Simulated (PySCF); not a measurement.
C3H7AlBrN (SMILES C=[CH][Al]([Br])[NH]C)

The calculation's input:

```
{"job": {"kind": "uv", "xc": "CAM-B3LYP", "basis": "def2-SVPD", "nstates": 8, "ntriplets": 3}, "charge": 0, "multiplicity": 1}
C      2.852640    -0.376948    -0.286219
C      1.548313    -0.604874    -0.132819
Al     0.233936     0.823222    -0.491680
Br     0.994308     2.840925    -1.166982
N     -1.535980     0.687394    -0.335855
C     -2.355131    -0.450811     0.067829
H      3.226744     0.587099    -0.609015
H      3.610533    -1.127553    -0.101320
H      1.240827    -1.597915     0.194939
H     -2.133641     1.485462    -0.542824
H     -3.048611    -0.743889    -0.725819
H     -1.703237    -1.296144     0.282910
H     -2.935089    -0.225483     0.967880
```

Launched as:

```sh
OMP_NUM_THREADS=1 python probes_run.py task.json out
```

Geometry: GFN2-xTB.

All numbers below come from PySCF, CAM-B3LYP/def2-SVPD, SCF density, gas phase.

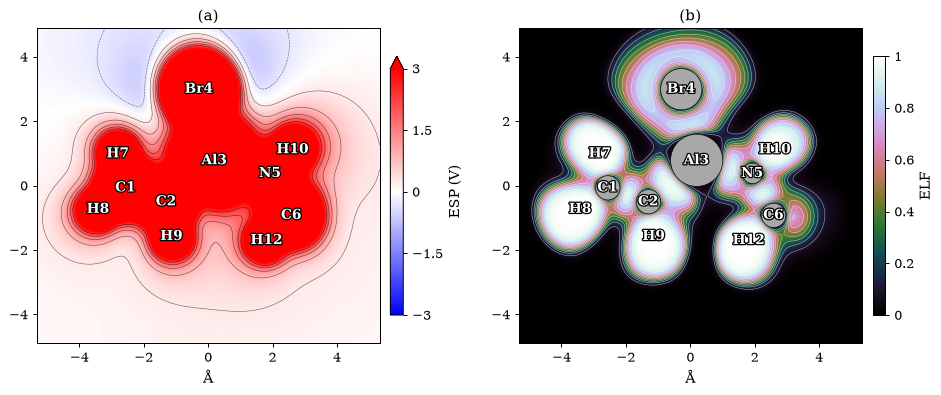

Figure 1. (a) molecular electrostatic potential; (b) electron localisation function on the plane of atoms C1, C2 and H9. Grey discs cover the atomic cores in the ELF map.

Q: Describe what can be read from this map.

A: Atoms in the plane: C, Al, Br, N and H.
C–C (1.33 Å): the ELF peaks at about 0.95 between the atoms: a short, multiple covalent bond.
C–N (1.46 Å): the ELF peaks at about 0.95 between the atoms (a covalent bond).
Al–N (1.78 Å): the ELF peaks at about 0.90 in the valence shell of N, 0.6 Å from its nucleus, and is about 0.65 at the midpoint.
C–Al (1.97 Å): the ELF peaks at about 0.95 between the atoms: a shared but strongly polarised pair.
Al–Br (2.26 Å): the ELF peaks at about 0.85 in the valence shell of Br, 1.1 Å from its nucleus, and is about 0.85 at the midpoint.
The ELF also peaks beside Br4, away from the bonds: lone-pair regions.
In this plane, outside the dense part of the molecule, the potential is most negative (−0.6 V) near Br4.

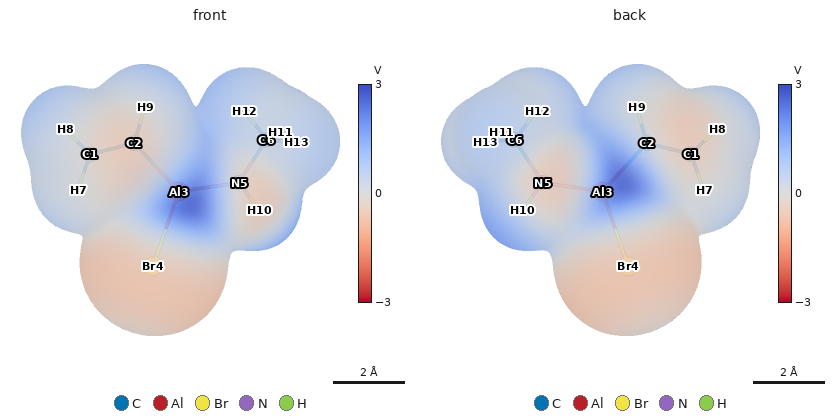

Figure 2. The electrostatic potential painted on the density surface at 0.002 e/bohr³, seen from the front and from behind; the colour scale runs from red (negative) to blue (positive).

Q: Where is the surface potential most negative and most positive?

A: The most negative region (about −0.6 V) lies over Br4, the most positive (about +2.5 V) over Al3.

Q: What dipole moment does the calculation give?

A: Its dipole moment is 2.26 D.

The TDDFT CAM-B3LYP/def2-SVPD run behind this (13 atoms in its input) took 84 s of wall time on one thread of Arm Neoverse N1, with a peak memory of 0.93 GiB. The host was shared with other jobs, which can slow a run.
